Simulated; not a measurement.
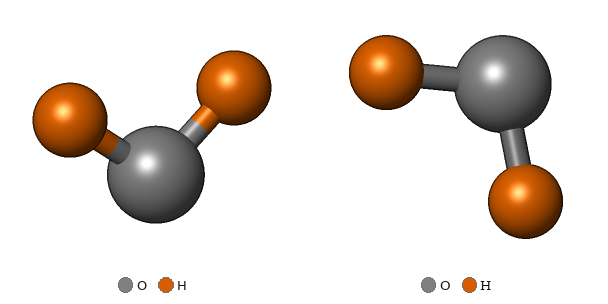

The picture comes from a calculation with the program.

Both panels show the same species.

Which formula does it have?

H2O, 3 atoms: 2 hydrogen and 1 oxygen.

Count the bonded pairs by element.

2 O–H. Sticks follow a distance rule.

Give the symmetry (Schoenflies symbol).

C2v.

Time and hardware: the PBE0-D4/def2-TZVP relaxation behind this (3 atoms in its input) took 1 s of wall time on 2 threads of Arm Neoverse V1. The host was shared, and the program was a development build.
